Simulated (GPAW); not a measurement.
# Eigenchannels: one Pd atom in an Al chain

The transmission of one Pd atom in an Al chain is taken apart here into eigenchannels, independent ways through the junction (PBE in GPAW). They are numbered by size at each energy, so that one number can stand for different waves at different energies. The atoms stand where they were built, without relaxation. Both spins are treated alike.

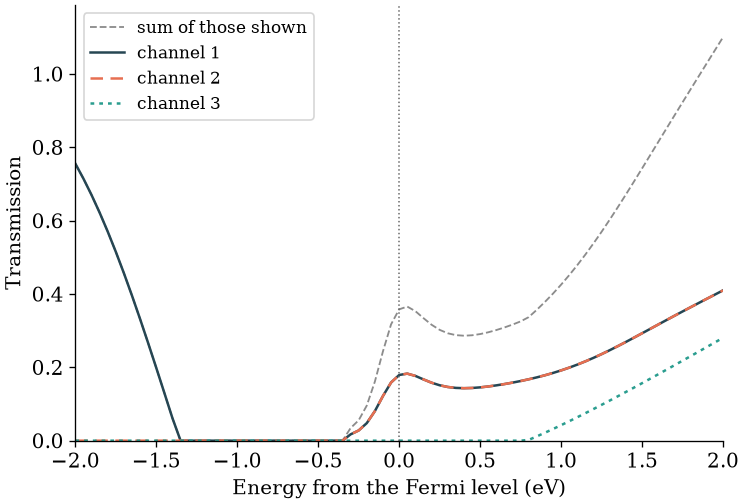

At the Fermi level channel 1, channel 2 and channel 3 pass 0.18, 0.18 and 0.00 of an electron wave for each spin. In this window channel 2 passes more than a tenth only from −0.10 eV on. The leads are straight, evenly spaced chains, which a free chain of such atoms needn't be.

Unless a measurement is named, the values are calculated.

Cost of the run (GPAW, transmission, PBE, LCAO, Al12Pd, 13 atoms, k-mesh 1×1×3, basis szp(dzp), transverse mesh 1×1): 41 s of wall time on 1 thread of Arm Neoverse V2, shared host.
